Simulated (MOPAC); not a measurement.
# SnGeH3F3 (SMILES [F][Sn]([F])([F])[GeH3]) at MNDO

Wanted: the harmonic vibrations of SnGeH3F3. 

The calculation is run with MOPAC 23.2.5.

7 further runs of the same task are left out: 7 set aside as unsound or not needed.

## Step 1: Starting point

SnGeH3F3: 8 atoms, total charge 0, spin state singlet. As SMILES, `[F][Sn]([F])([F])[GeH3]`. The shape was relaxed beforehand at MNDO.

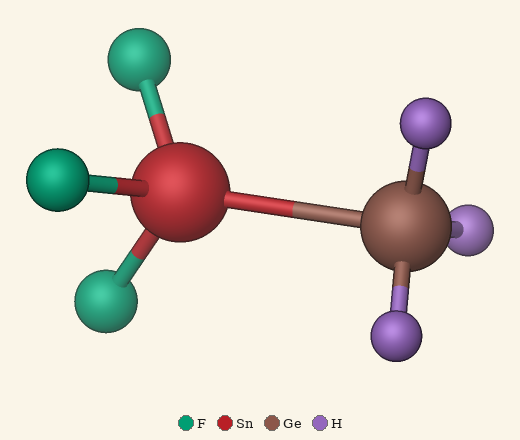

Viewed from a chosen angle; fluorine teal, tin red, germanium brown, hydrogen purple.

## Step 2: Vibrational wavenumbers at MNDO

Input file input.mop:

```
MNDO THERMO FORCE AUX(PRECISION=6) T=10M THREADS=1
F3GeH3Sn frequencies

F      0.171549 +1    -2.333121 +1     1.292126 +1
Sn     0.714148 +1    -0.879220 +1     0.195698 +1
F      2.392201 +1    -0.601954 +1     1.042896 +1
F      1.380654 +1    -1.939884 +1    -1.232927 +1
Ge    -0.999182 +1     1.247260 +1    -0.292976 +1
H     -1.240396 +1     1.749334 +1     1.062493 +1
H     -2.128059 +1     0.573336 +1    -0.940141 +1
H     -0.175421 +1     2.096979 +1    -1.157256 +1
```

Started as:

```bash
$ mopac input.mop
```

input.out:

```text
MOPAC v23.2.5
MNDO CALCULATION RESULTS
[...]
           Empirical Formula: H3 F3 Sn Ge  =     8 atoms
      MOLECULAR POINT GROUP   :   C3v
[...]
 DIPOLE           X         Y         Z       TOTAL
 POINT-CHG.     8.353    -9.298   -10.489    16.317
 HYBRID        -1.990     2.215     2.499     3.888
 SUM            6.363    -7.083    -7.989    12.429
          GRADIENT NORM =   0.07631
[...]
          ZERO POINT ENERGY      17.993 KCAL/MOL
[...]
 FREQUENCY            24.43         Ge5 -- H 8         +33.3% (999.0%)      0.0%
[...]
 FREQUENCY            70.68         Sn2 -- Ge5         +28.8% (245.7%)      0.0%
[...]
 FREQUENCY           781.44         Ge5 -- H 6         +32.7% ( 42.4%)      0.2%
[...]
 FREQUENCY           816.78         Ge5 -- H 8         +57.8% ( 62.7%)      0.2%
[...]
 FREQUENCY          2099.02         Ge5 -- H 7         +63.3% ( 80.3%)     99.8%
[...]
 FREQUENCY          2131.82         Ge5 -- H 8         +33.3% ( 56.8%)     99.7%
[...]
   TEMP. (K)   PARTITION FUNCTION   H.O.F.    ENTHALPY  HEAT CAPACITY ENTROPY
                                   KCAL/MOL   CAL/MOLE    CAL/K/MOL  CAL/K/MOL
 298.00  VIB.     0.1315D+04                  3727.9735    20.6871    26.7808
         ROT.     0.1997D+06                   888.2803     2.9808    27.2337
         INT.     0.2625D+09                  4616.2538    23.6680    54.0146
         TRA.     0.3851D+28                  1480.4672     4.9680    42.4625
         TOT.                     -127.799    6096.7209    28.6360    96.4771
 200.00  VIB.     0.1456D+03                  1902.2788    16.3294    19.4097
         ROT.     0.1098D+06                   596.1613     2.9808    26.0451
[...]
           FORCE CONSTANT IN CARTESIAN COORDINATES (Millidynes/A)
    ATOM   CHEMICAL       X               Y               Z
   NUMBER   SYMBOL  FORCE CONSTANT  FORCE CONSTANT  FORCE CONSTANT
      1       F        4.754822        0.229031        0.231136
      2      Sn        5.418013        5.439943        5.470823
      3       F        0.280254        4.703595        0.231141
      4       F        0.280654        0.294426        4.639910
      5      Ge        3.708360        3.537946        3.297990
      6       H        0.467996        0.518153        2.057254
      7       H        0.467309        2.215290        0.360804
      8       H        2.344788        0.338302        0.360313
[...]
 * JOB ENDED NORMALLY *
[...]
```

It took 0.08 s on 1 thread of Arm Neoverse V1, shared host.

## Step 3: Summary of results

At MNDO:

| quantity | value |
| --- | --- |
| heat of formation | -127.8 kcal/mol |
| lowest harmonic wavenumber | 24 cm⁻¹ |
| highest harmonic wavenumber | 2132 cm⁻¹ |
| zero-point energy | 75.3 kJ/mol |

**Reading.** All 18 modes are real, though the softest (24 cm⁻¹) is within numerical noise.
